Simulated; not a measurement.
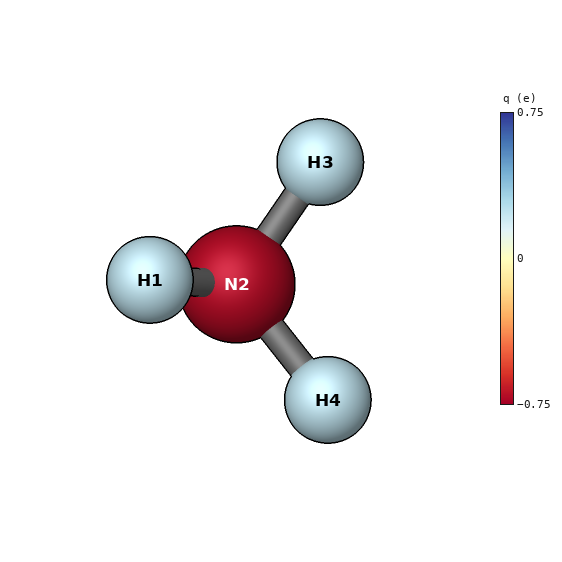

Atoms are coloured by their Mulliken charges. The computed structure is the end point of a PBE0-D4/def2-TZVP optimisation. Method: RKS PBE0-D4/def2-TZVP.

List the Mulliken charges.

```tsv
atom	value (e)
H1	0.23
N2	−0.70
H3	0.23
H4	0.23
```

Mulliken values depend strongly on the basis set and can even reverse the polarity of a bond.

Cost: the PBE0-D4/def2-TZVP vibrational analysis behind this (4 atoms in its input) took 1.9 s of wall time on 8 threads of AMD EPYC 7R43. The host was shared, so the time is rough. The program was a development build.
